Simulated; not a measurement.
zigzag BP nanoribbon (N = 2, H edges): electronic bands.

Level of theory: DFT LDA, plane waves, PAW; bands of a perfect wire at the PBE geometry. Settings: cutoff 420 eV, 1×1×19 k-mesh, smearing width 0.05 eV.

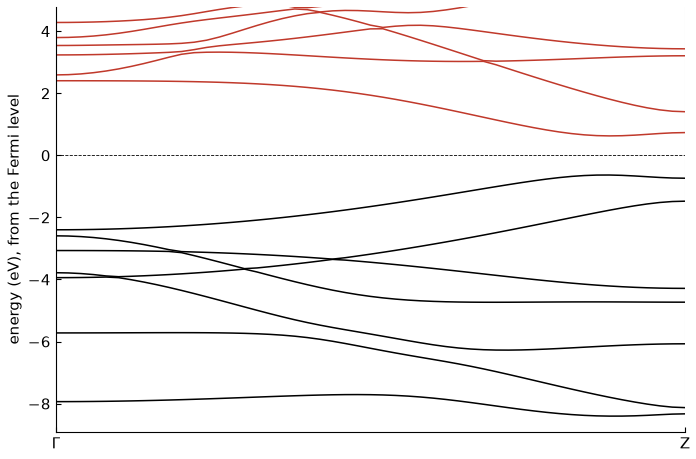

Electronic bands along the path; lines of filled and empty bands in two colours.

**Question.** Describe the result.

The 18 valence electrons fill 9 bands exactly, which allows a gap. On this path the gap is direct, 1.26 eV, with the valence top between Γ and Z and the conduction bottom between Γ and Z.

Cost of the run (SCF and bands, LDA, BPH, 6 atoms, k-mesh 1×1×19, cutoff 420 eV): 5.3 s of wall time on 4 threads of Arm Neoverse V1, shared host.

[Hosts, paths, dates, database ids (printed as entryN), source tags and the programs' standing remarks are cut or masked in the printed files.]
